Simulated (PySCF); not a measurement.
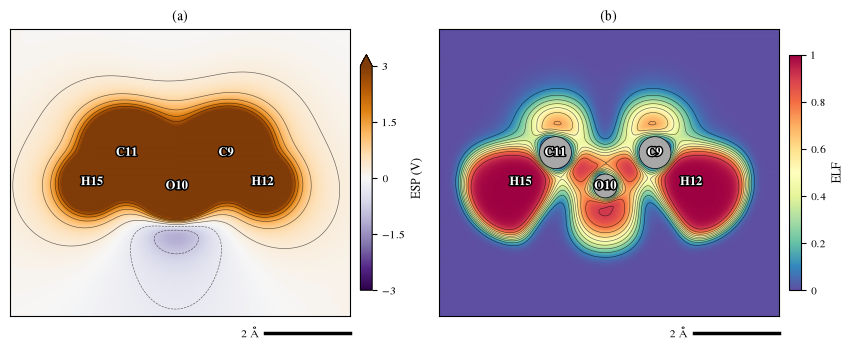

The picture shows: H$_{3}$O$_{4}$P···C$_{2}$H$_{6}$O. (a) electrostatic potential; (b) ELF on the plane of atoms C9, O10 and C11. Grey discs cover the atomic cores in the ELF map.

Geometry: GFN2-xTB.

All numbers below come from PySCF, PBE0-D3(BJ)/def2-SVP, SCF density, gas phase.

```yaml
atoms:
  - { symbol: O, position_ang: [-0.5306, -1.2009, -0.7542] }
  - { symbol: P, position_ang: [-0.4038, 0.0052, 0.2727] }
  - { symbol: O, position_ang: [-1.0271, -0.2101, 1.5766] }
  - { symbol: O, position_ang: [1.1718, 0.2719, 0.3014] }
  - { symbol: O, position_ang: [-0.9365, 1.2825, -0.5052] }
  - { symbol: H, position_ang: [-1.3506, -1.7072, -0.5800] }
  - { symbol: H, position_ang: [1.5588, -0.2221, 1.0205] }
  - { symbol: H, position_ang: [-0.4210, 1.4288, -1.2972] }
  - { symbol: C, position_ang: [-3.7721, -1.2701, -0.0789] }
  - { symbol: O, position_ang: [-2.8833, -2.3698, -0.1128] }
  - { symbol: C, position_ang: [-2.7109, -2.9622, 1.1613] }
  - { symbol: H, position_ang: [-3.8554, -0.9042, -1.1003] }
  - { symbol: H, position_ang: [-3.3869, -0.4784, 0.5704] }
  - { symbol: H, position_ang: [-4.7588, -1.5822, 0.2784] }
  - { symbol: H, position_ang: [-2.0126, -3.7863, 1.0303] }
  - { symbol: H, position_ang: [-3.6637, -3.3474, 1.5380] }
  - { symbol: H, position_ang: [-2.3045, -2.2371, 1.8714] }
```

Describe what can be read from this map.

Atoms in the plane: C, O and H.
C–O (1.41 Å): the ELF peaks at about 0.90 between the atoms (a shared but strongly polarised pair).
C–H (1.09 Å): the ELF climbs to about 1 towards the hydrogen, as it does in any bond to H (an ordinary covalent bond to hydrogen).
The ELF also peaks beside O10, away from the bonds: lone-pair regions.
Outside the dense part of the complex the potential is most negative (−1.2 V) near O10.

Timing: the PySCF run behind this (17 atoms in its input) took 67 s on one thread of Arm Neoverse N1, with a peak memory of 0.6 GiB. The host was shared with other jobs, which can slow a run.
